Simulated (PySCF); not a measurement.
Spin–spin coupling calculation of C2H9NSi

C2H9NSi, SMILES CN(C)[SiH3], computed with HSE06/6-311+G(2d,p) indirect spin-spin coupling, non-relativistic, gas phase (PySCF 2.14.0).

The run did not end well. The geometry comes from this level: GFN2-xTB.

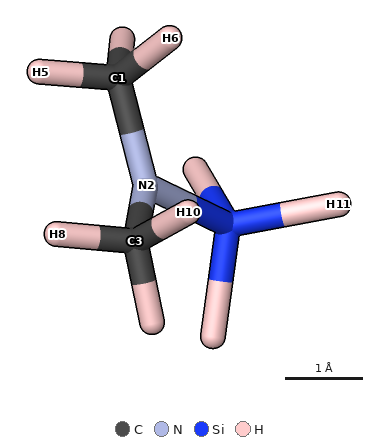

*The structure (stick view, seen at a tilt; atoms are numbered from 1 in the order of the input).*

## Input
```
{"job": {"kind": "j", "xc": "HSE06", "basis": "6-311+G(2d,p)", "scf": {"max_cycle": 1, "guess": "random"}}, "charge": 0, "multiplicity": 1}
C     -0.370657     1.360522     0.457868
N     -0.024886     0.085866    -0.117056
C     -1.183536    -0.741000    -0.337760
Si     1.536855    -0.600119     0.099633
H     -1.088891     1.876217    -0.187042
H     -0.825532     1.253652     1.451294
H      0.520074     1.976398     0.551451
H     -1.897603    -0.214979    -0.979051
H     -0.887899    -1.665260    -0.827490
H     -1.693841    -0.992475     0.601264
H      1.800107    -1.203257     1.419572
H      1.640621    -1.640955    -0.922137
H      2.470801     0.505876    -0.106866
```

The first line tells a small driver script what to run in PySCF; the rest is the geometry in Å.

Launch command:
```bash
OMP_NUM_THREADS=1 python <driver script> task.json out
```

## Output
```
start from random orthonormal orbitals
final grid: 93688 points
cycle   1  E = -297.6353261518  dE = -2.743e+02  |g| = 3.349e+01  |ddm| = 1.127e+03
SCF not converged, last energy = -297.6353261518
```

## What the run reported

- outcome: not converged
- total energy: −297.635326 hartree
- HOMO: −91.71 eV
- LUMO: −63.08 eV
- dipole moment: 142.40 D
- hardware: 1 CPU thread, shared host
- wall time: 7 s
- peak memory: 0.66 GiB

## What went wrong

Some settings of this run were drawn to be unusual or wrong. The run did not converge. At least one of its steps failed, so the values that rest on that step are not results.

Hardware used: one thread of Arm Neoverse N1. The machine was shared with other jobs.
